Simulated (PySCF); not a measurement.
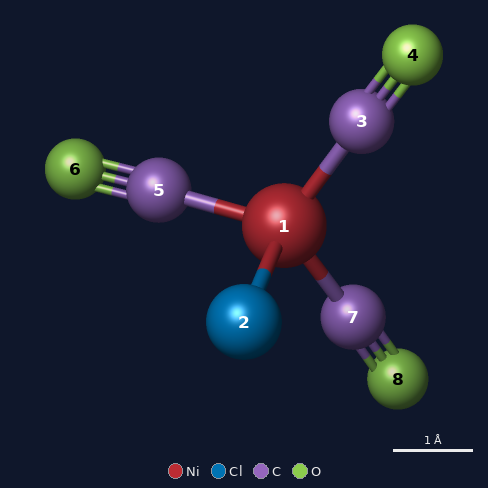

The species has charge −1 and is a spin singlet. The computed structure is the end point of a PBE0-D3(BJ)/def2-SVP optimisation. No frequency run is at hand to confirm it as a minimum.

How are the neighbours of atom 5 arranged?

C5 has 2 neighbours (Ni1 at 1.77, O6 at 1.15 Å); the arrangement is linear.

Describe the coordination of atom 7.

C7 has 2 neighbours (Ni1 at 1.77, O8 at 1.15 Å); the arrangement is linear.

How are the neighbours of atom 1 arranged?

Ni1 has 4 neighbours (Cl2 at 2.31, C3 at 1.77, C5 at 1.77, C7 at 1.77 Å); the arrangement is tetrahedral.

How are the neighbours of atom 3 arranged?

C3 has 2 neighbours (Ni1 at 1.77, O4 at 1.15 Å); the arrangement is linear.

Cost: the PBE0-D3(BJ)/def2-SVP geometry optimisation behind this (8 atoms in its input) took 2.6 min on one thread of Arm Neoverse V2, with a peak memory of 0.51 GiB. The host was shared with other jobs.
